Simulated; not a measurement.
**Nudged elastic band, with input and output: HfH2Cl3OF**

HfH2Cl3OF, computed with RKS PBE-D4/def2-SVP.

It belongs to a series of runs on one base structure; here: band between the two ends. Figures and captions count atoms from 1; the log counts them from 0 in places.

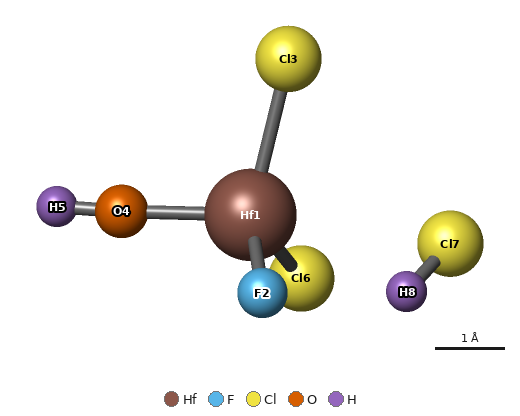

Fig. 1: The structure as given in the input (ball-and-stick view, seen at a tilt; atoms are numbered from 1 in the order of the input). Sticks mark near contacts. Bond lengths as drawn: Cl–H 1.31 Å, Cl–Hf 2.37 Å, F–Hf 1.94 Å, Hf–O 1.90 Å and H–O 0.97 Å.

**Results in brief**

- outcome: converged
- highest image above the start: 0.192 eV
- highest image above the end: 0.146 eV
- hardware: 4 threads of Arm Neoverse V2, 24 GiB of memory available, shared host
- wall time: 2.6 min (CPU time 9.3 min)
- peak memory: 0.19 GiB

**Remarks**

Whether the highest image is a saddle point, and of what order, was not checked.

**The input**
```yaml
crystal:
  periodic: [false, false, false]
  atoms:
    - { symbol: Hf, position_ang: [-0.060587, -0.125259, -0.040387] }
    - { symbol: F, position_ang: [-0.137327, 0.035541, 1.894995] }
    - { symbol: Cl, position_ang: [2.030243, 0.377879, -1.036296] }
    - { symbol: O, position_ang: [-1.148345, 1.33249, -0.58102] }
    - { symbol: H, position_ang: [-1.688852, 2.052221, -0.930554] }
    - { symbol: Cl, position_ang: [-1.184826, -1.994262, -0.967373] }
    - { symbol: Cl, position_ang: [1.572952, -2.300061, 1.365309] }
    - { symbol: H, position_ang: [1.091043, -1.616948, 2.369826] }
basis:
  gaussian: { orbitals: def2-SVP }
hamiltonian:
  xc: pbe
  dispersion: d4
neb:
  order_check: false
  images: 5
  f_tol: 0.05
  max_iterations: 60
  final_atoms:
    - { symbol: Hf, position_ang: [0.12515413, -0.53055362, -0.22432831] }
    - { symbol: F, position_ang: [0.97978376, 0.35778032, 1.83481546] }
    - { symbol: Cl, position_ang: [2.1583673, 0.24173084, -1.14151865] }
    - { symbol: O, position_ang: [-1.2009687, 0.82003514, -0.08020277] }
    - { symbol: H, position_ang: [-1.87645305, 1.50970329, -0.1222542] }
    - { symbol: Cl, position_ang: [-0.69807394, -1.86951338, -1.97280467] }
    - { symbol: Cl, position_ang: [0.13407285, -2.25957736, 1.51940392] }
    - { symbol: H, position_ang: [0.85241866, -0.50800423, 2.26138923] }
  initial_path:
    images:
      - { positions_ang: [[-0.060587, -0.125259, -0.040387], [-0.137327, 0.035541, 1.894995], [2.030243, 0.377879, -1.036296], [-1.148345, 1.33249, -0.58102], [-1.688852, 2.052221, -0.930554], [-1.184826, -1.994262, -0.967373], [1.572952, -2.300061, 1.365309], [1.091043, -1.616948, 2.369826]] }
      - { positions_ang: [[-0.04128523, -0.08104419, -0.02397398], [-0.09218975, 0.00194205, 2.04256977], [2.14460854, 0.27046493, -0.96754168], [-1.09674879, 1.45766631, -0.59648383], [-1.77564972, 1.8599714, -0.90598889], [-1.18011916, -2.00707291, -0.94291708], [1.54533739, -2.28019856, 1.18616559], [0.97034771, -1.46012801, 2.28267011]] }
      - { positions_ang: [[-0.02198345, -0.03682939, -0.00756096], [-0.04705249, -0.0316569, 2.19014454], [2.25897408, 0.16305085, -0.89878736], [-1.04515257, 1.58284262, -0.61194767], [-1.86244745, 1.66772179, -0.88142379], [-1.17541232, -2.01988383, -0.91846116], [1.51772278, -2.26033613, 1.00702219], [0.84965242, -1.30330802, 2.19551422]] }
      - { positions_ang: [[-0.00268168, 0.00738542, 0.00885206], [-0.00191524, -0.06525586, 2.3377193], [2.37333962, 0.05563678, -0.83003305], [-0.99355636, 1.70801893, -0.6274115], [-1.94924517, 1.47547219, -0.85685868], [-1.17070547, -2.03269474, -0.89400524], [1.49010817, -2.24047369, 0.82787878], [0.72895713, -1.14648803, 2.10835833]] }
      - { positions_ang: [[0.03993026, -0.1719276, -0.06887473], [0.32531776, 0.0757562, 2.17008469], [2.30168218, 0.11766813, -0.93386158], [-1.06269381, 1.41202433, -0.44500859], [-1.92498113, 1.48688256, -0.61199052], [-1.01316163, -1.97830095, -1.25360505], [1.0380964, -2.24684158, 1.05838716], [0.77011097, -0.9336601, 2.15936863]] }
      - { positions_ang: [[0.08254219, -0.35124061, -0.14660152], [0.65255076, 0.21676826, 2.00245007], [2.23002474, 0.17969949, -1.03769012], [-1.13183126, 1.11602974, -0.26260568], [-1.90071709, 1.49829292, -0.36712236], [-0.85561778, -1.92390717, -1.61320486], [0.58608462, -2.25320947, 1.28889554], [0.81126481, -0.72083216, 2.21037893]] }
      - { positions_ang: [[0.12515413, -0.53055362, -0.22432831], [0.97978376, 0.35778032, 1.83481546], [2.1583673, 0.24173084, -1.14151865], [-1.2009687, 0.82003514, -0.08020277], [-1.87645305, 1.50970329, -0.1222542], [-0.69807394, -1.86951338, -1.97280467], [0.13407285, -2.25957736, 1.51940392], [0.85241866, -0.50800423, 2.26138923]] }
```

Command:
```bash
dft run input.yaml --threads 4 --pin off --max-ram 5120MiB --backend cpu --events-out ev --progress --plain --runs-dir out
```

**The program's output**
```
Engine: dft, aarch64-unknown-linux-gnu
Functional definition: PBE
  parameter kappa = 0.804
  parameter beta = 0.06672455060314922
  exchange = pbe_x(kappa = kappa, mu = beta*pi^2/3)
  correlation = pbe_c(beta = beta)
1306 factors; their error is unknown
mean field evaluation 1: about -43636.7810 eV, gradient 6.9e1 eV
mean field evaluation 2: about -43511.5416 eV, gradient 2.4e2 eV
mean field evaluation 4: about -43644.5676 eV, gradient 1.7e1 eV
mean field evaluation 8: about -43645.1952 eV, gradient 2.6e-1 eV
mean field evaluation 16: about -43645.0952 eV, gradient 1.1e-3 eV
mean field -43645.09521224 eV, -1603.9276653416 hartree, gradient 4.5e-5 eV, S^2 0.000000; 0 other end points of the search recorded, 0 dependent functions left out
the calculation of the forces begins
reference -43645.09529117 eV, -1603.9276682422 hartree; 41, 41 occupied and 83, 83 virtual orbitals, 1306 factors
1306 factors; their error is unknown
mean field evaluation 32: about -43645.0468 eV, gradient 1.2e-2 eV
mean field -43645.04675992 eV, -1603.9258847519 hartree, gradient 6.7e-5 eV, S^2 0.000000; 0 other end points of the search recorded, 0 dependent functions left out
[... from here on the field's lines of each further geometry are left out, up to the last ...]
NEB iter   1: max|band force component| = 8.604e0 eV/Å  barrier→ = 2.7713 eV  barrier← = 2.7263 eV  Δτ_max = 0.2000 Å  (211 SCF iters)
NEB iter   2: max|band force component| = 2.878e0 eV/Å  barrier→ = 1.5323 eV  barrier← = 1.4872 eV  Δτ_max = 0.1990 Å  (187 SCF iters)
NEB iter   3: max|band force component| = 1.946e0 eV/Å  barrier→ = 0.7688 eV  barrier← = 0.7238 eV  Δτ_max = 0.2000 Å  (183 SCF iters)
NEB iter   4: max|band force component| = 8.867e-1 eV/Å  barrier→ = 0.4303 eV  barrier← = 0.3853 eV  Δτ_max = 0.2000 Å  (173 SCF iters)
NEB iter   5: max|band force component| = 5.946e-1 eV/Å  barrier→ = 0.3056 eV  barrier← = 0.2605 eV  Δτ_max = 0.1975 Å  (169 SCF iters)
NEB iter   6: max|band force component| = 3.269e-1 eV/Å  barrier→ = 0.2357 eV  barrier← = 0.1907 eV  CI = image 4  Δτ_max = 0.1869 Å  (172 SCF iters)
NEB iter   7: max|band force component| = 4.139e-1 eV/Å  barrier→ = 0.2015 eV  barrier← = 0.1565 eV  CI = image 3  Δτ_max = 0.0902 Å  (166 SCF iters)
NEB iter   8: max|band force component| = 2.633e-1 eV/Å  barrier→ = 0.2111 eV  barrier← = 0.1660 eV  CI = image 3  Δτ_max = 0.0894 Å  (169 SCF iters)
NEB iter   9: max|band force component| = 2.249e-1 eV/Å  barrier→ = 0.2027 eV  barrier← = 0.1577 eV  CI = image 3  Δτ_max = 0.0907 Å  (150 SCF iters)
NEB iter  10: max|band force component| = 2.559e-1 eV/Å  barrier→ = 0.1983 eV  barrier← = 0.1532 eV  CI = image 3  Δτ_max = 0.0457 Å  (150 SCF iters)
NEB iter  11: max|band force component| = 9.674e-2 eV/Å  barrier→ = 0.1958 eV  barrier← = 0.1507 eV  CI = image 3  Δτ_max = 0.0903 Å  (151 SCF iters)
NEB iter  12: max|band force component| = 1.061e-1 eV/Å  barrier→ = 0.1947 eV  barrier← = 0.1496 eV  CI = image 3  Δτ_max = 0.0455 Å  (152 SCF iters)
NEB iter  13: max|band force component| = 1.065e-1 eV/Å  barrier→ = 0.1936 eV  barrier← = 0.1485 eV  CI = image 3  Δτ_max = 0.0228 Å  (153 SCF iters)
NEB iter  14: max|band force component| = 1.469e-1 eV/Å  barrier→ = 0.1927 eV  barrier← = 0.1477 eV  CI = image 3  Δτ_max = 0.0114 Å  (156 SCF iters)
NEB iter  15: max|band force component| = 5.799e-2 eV/Å  barrier→ = 0.1923 eV  barrier← = 0.1472 eV  CI = image 3  Δτ_max = 0.0228 Å  (160 SCF iters)
NEB iter  16: max|band force component| = 6.278e-2 eV/Å  barrier→ = 0.1917 eV  barrier← = 0.1466 eV  CI = image 3  Δτ_max = 0.0114 Å  (158 SCF iters)
the calculation of the forces begins
reference -43645.00095896 eV, -1603.9242015974 hartree; 41, 41 occupied and 83, 83 virtual orbitals, 1306 factors
1306 factors; their error is unknown
mean field -43644.90017532 eV, -1603.9204978672 hartree, gradient 1.2e-5 eV, S^2 0.000000; 1 other end points of the search recorded, 0 dependent functions left out
the calculation of the forces begins
reference -43644.90025587 eV, -1603.9205008273 hartree; 41, 41 occupied and 83, 83 virtual orbitals, 1306 factors
NEB iter  17: max|band force component| = 4.178e-2 eV/Å  barrier→ = 0.1915 eV  barrier← = 0.1464 eV  CI = image 3  Δτ_max = 0.0000 Å  (423 SCF iters)
```

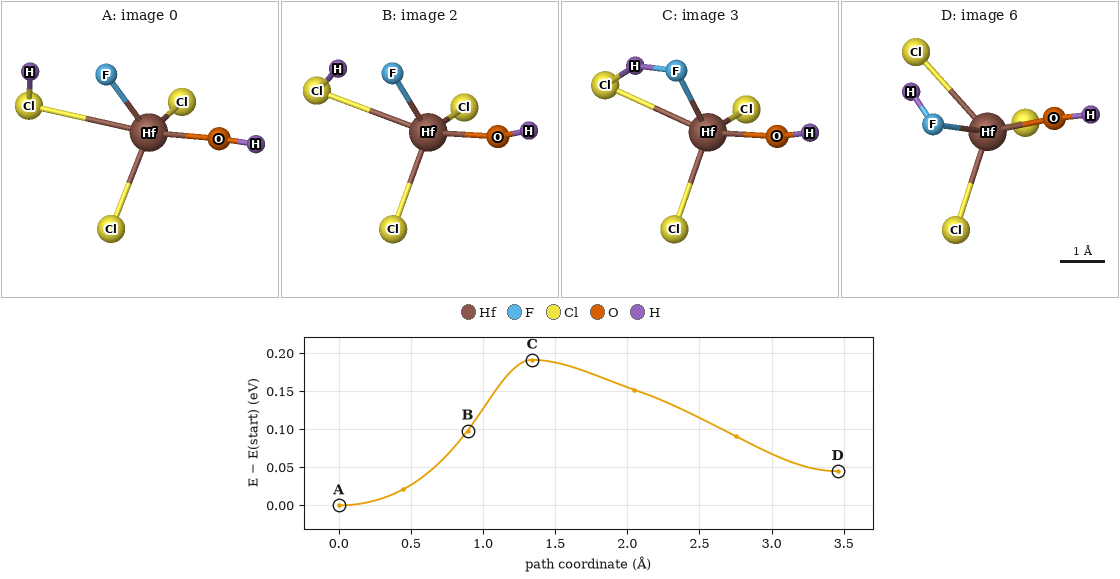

Fig. 2: Images of the last band (counted from 0; ball-and-stick, seen at a tilt) above the energy along the path; the line is a cubic interpolation that uses the forces. The highest image is number 3, 0.191 eV above the start and 0.146 eV above the end (the climbing image); the end lies 0.045 eV above the start. The path is 3.46 Å long. The band converged in 17 iterations.

```
Total energy: -43645.13950274 eV, -1603.9292929876 hartree
Atom 0 at     0.150939    -0.365596    -0.126240 Å, force     0.003151    -0.002545    -0.003702 eV/Å
Atom 1 at    -0.092123    -0.029958     1.977459 Å, force    -0.000442    -0.005873     0.003150 eV/Å
Atom 2 at     2.121723     0.334054    -1.197402 Å, force    -0.000294    -0.000637    -0.001600 eV/Å
Atom 3 at    -1.001562     1.123041    -0.388377 Å, force    -0.000268    -0.001068     0.008365 eV/Å
Atom 4 at    -1.620914     1.865188    -0.363102 Å, force     0.000660     0.003472    -0.006137 eV/Å
Atom 5 at    -0.952863    -2.010797    -1.395392 Å, force    -0.000877     0.000225     0.001185 eV/Å
Atom 6 at     1.317267    -2.160072     1.432590 Å, force     0.004535     0.000670    -0.003445 eV/Å
Atom 7 at     0.551834    -0.994258     2.134963 Å, force    -0.006466     0.005756     0.002184 eV/Å
Dipole moment:    -0.362335     0.448685     0.280892 e Å
this run last wrote the band of iteration 17 to [file]
```

**The last band as extended XYZ (Å, eV, eV/Å)**
```
8
Properties=species:S:1:pos:R:3:forces:R:3 image=0 energy=-43645.33091
Hf   -0.0606   -0.1253   -0.0404    0.0037  -0.0048  -0.0022
F    -0.1373    0.0355    1.8950   -0.0012   0.0015   0.0043
Cl    2.0302    0.3779   -1.0363   -0.0010   0.0003   0.0003
O    -1.1483    1.3325   -0.5810    0.0028  -0.0036   0.0006
H    -1.6889    2.0522   -0.9306   -0.0045   0.0063  -0.0024
Cl   -1.1848   -1.9943   -0.9674   -0.0003   0.0004   0.0001
Cl    1.5730   -2.3001    1.3653   -0.0005   0.0009   0.0007
H     1.0910   -1.6169    2.3698    0.0009  -0.0011  -0.0015
8
Properties=species:S:1:pos:R:3:forces:R:3 image=1 energy=-43645.30983
Hf   -0.0014   -0.1846   -0.0845   -0.0157   0.0161   0.0088
F    -0.1188    0.0237    1.8639   -0.0110  -0.0011  -0.0064
Cl    2.0761    0.3448   -1.0863    0.0001   0.0101   0.0214
O    -1.1087    1.2745   -0.5709   -0.0096   0.0200  -0.0148
H    -1.7051    2.0281   -0.6662   -0.0084   0.0164  -0.0477
Cl   -1.1006   -2.0294   -1.0823   -0.0135   0.0033   0.0273
Cl    1.5084   -2.2759    1.4423    0.0230  -0.0148  -0.0079
H     0.9243   -1.4197    2.2585    0.0350  -0.0500   0.0192
8
Properties=species:S:1:pos:R:3:forces:R:3 image=2 energy=-43645.23255
Hf    0.0720   -0.2608   -0.1015   -0.0491   0.0686   0.0216
F    -0.1136    0.0087    1.8825   -0.0295   0.0194  -0.0627
Cl    2.1053    0.3418   -1.1390    0.0042   0.0103   0.0493
O    -1.0619    1.2047   -0.4928   -0.0320   0.0554  -0.0604
H    -1.6765    1.9489   -0.4508   -0.0209   0.0354  -0.0594
Cl   -1.0008   -2.0229   -1.2574   -0.0147  -0.0036   0.0647
Cl    1.4024   -2.2201    1.4767    0.0396  -0.0330   0.0323
H     0.7472   -1.2389    2.1568    0.1025  -0.1526   0.0146
8
Properties=species:S:1:pos:R:3:forces:R:3 image=3 energy=-43645.13942
Hf    0.1509   -0.3656   -0.1262    0.0032  -0.0025  -0.0037
F    -0.0921   -0.0300    1.9775   -0.0004  -0.0059   0.0032
Cl    2.1217    0.3341   -1.1974   -0.0003  -0.0006  -0.0016
O    -1.0016    1.1230   -0.3884   -0.0003  -0.0011   0.0084
H    -1.6209    1.8652   -0.3631    0.0007   0.0035  -0.0061
Cl   -0.9529   -2.0108   -1.3954   -0.0009   0.0002   0.0012
Cl    1.3173   -2.1601    1.4326    0.0045   0.0007  -0.0034
H     0.5518   -0.9943    2.1350   -0.0065   0.0058   0.0022
8
Properties=species:S:1:pos:R:3:forces:R:3 image=4 energy=-43645.17862
Hf    0.1731   -0.4611   -0.1887   -0.0022  -0.0140  -0.0112
F     0.1977    0.1781    2.0051    0.0292   0.0248   0.0015
Cl    2.1333    0.3162   -1.2146    0.0023  -0.0009   0.0002
O    -1.0499    0.9967   -0.2961   -0.0313   0.0226   0.0098
H    -1.6696    1.7290   -0.1685    0.0234  -0.0495   0.0117
Cl   -0.8767   -1.9744   -1.6513    0.0111   0.0042  -0.0238
Cl    0.9841   -2.2827    1.3642   -0.0268  -0.0088  -0.0070
H     0.5823   -0.7402    2.2244   -0.0058   0.0217   0.0188
8
Properties=species:S:1:pos:R:3:forces:R:3 image=5 energy=-43645.23991
Hf    0.1433   -0.5232   -0.2301   -0.0036  -0.0144  -0.0028
F     0.5556    0.3463    1.9280    0.0584   0.0611  -0.0232
Cl    2.1598    0.2565   -1.1506    0.0039   0.0017   0.0131
O    -1.1374    0.8843   -0.2259   -0.0247  -0.0094   0.0147
H    -1.7047    1.6504   -0.0668   -0.0183  -0.0147  -0.0012
Cl   -0.7769   -1.9520   -1.8559    0.0202   0.0093  -0.0275
Cl    0.5429   -2.3236    1.4286   -0.0518  -0.0146   0.0026
H     0.6917   -0.5772    2.2473    0.0159  -0.0190   0.0243
8
Properties=species:S:1:pos:R:3:forces:R:3 image=6 energy=-43645.28585
Hf    0.1252   -0.5306   -0.2243    0.0213  -0.0136   0.0201
F     0.9798    0.3578    1.8348    0.0021   0.0044  -0.0045
Cl    2.1584    0.2417   -1.1415   -0.0041   0.0018   0.0038
O    -1.2010    0.8200   -0.0802   -0.0126   0.0108   0.0029
H    -1.8765    1.5097   -0.1223    0.0024   0.0008  -0.0021
Cl   -0.6981   -1.8695   -1.9728   -0.0036  -0.0049  -0.0025
Cl    0.1341   -2.2596    1.5194    0.0006   0.0078  -0.0069
H     0.8524   -0.5080    2.2614   -0.0062  -0.0072  -0.0108
```
